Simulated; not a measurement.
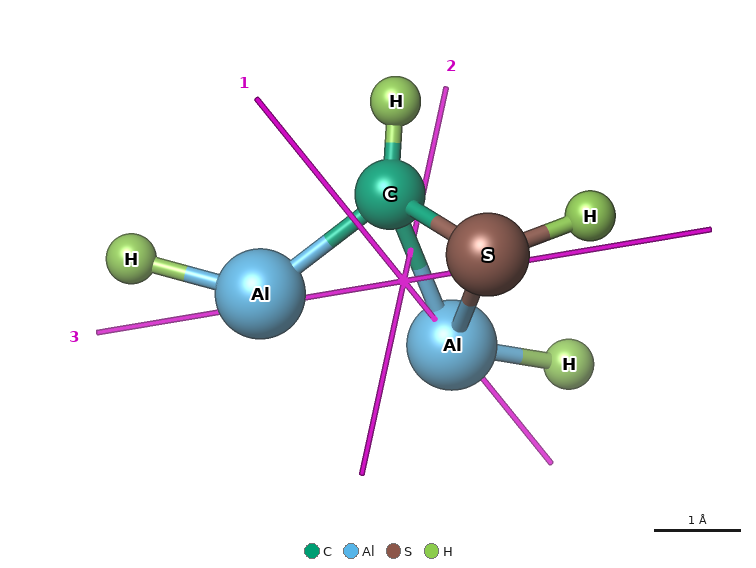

The three principal axes of inertia are drawn and numbered. Atoms fade into the background with distance from the viewer. Computed geometry: PBE0-D4/def2-TZVP optimisation. No frequency run is at hand to confirm it as a minimum. Masses are those of the most abundant isotopes; constants are for the rigid equilibrium geometry.

Which line is the a axis (least moment of inertia), which b and which c?

a is line 3, b is line 1, c is line 2; the moments are 88.7, 171, 231 u Å².

Classify the rotor and give the rotational constants (cm⁻¹).

An asymmetric top (C1): A = 0.190, B = 0.0985, C = 0.0729 cm⁻¹. Ray's parameter κ is −0.56, nearer the prolate limit.

Run time: the PBE0-D4/def2-TZVP run behind this (8 atoms in its input) took 40 s (wall time) on 2 threads of Intel Xeon Platinum 8259CL. The host was shared, and the program was a development build.
